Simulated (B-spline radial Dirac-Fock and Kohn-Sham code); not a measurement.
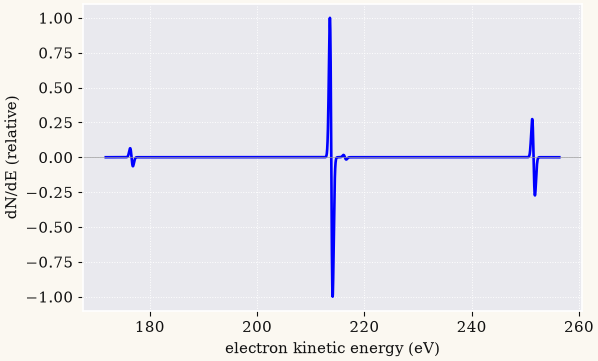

Figure. The Auger multiplet of an N5 hole with both final holes in O23, broadened by 0.60 eV full width and differentiated. Kinetic energies count from the vacuum level; very weak lines are left out. Lines are named by their largest jj component, which in light atoms can differ from the customary names. It refers to Fr⁺. The calculation used Dirac–Fock ΔSCF energies in intermediate coupling of the two holes, Coulomb rates, valence shells as spectators (a radial B-spline solver).

The strongest line is N5-O2O3 J=2 at 213.8 eV (74 % of the multiplet), followed by N5-O3O3 J=2 at 251.5 eV (20 %), N5-O2O2 J=0 at 176.6 eV (4.8 %), N5-O2O3 J=1 at 216.4 eV (1.2 %). The lines shown span 176.6 eV to 251.5 eV.
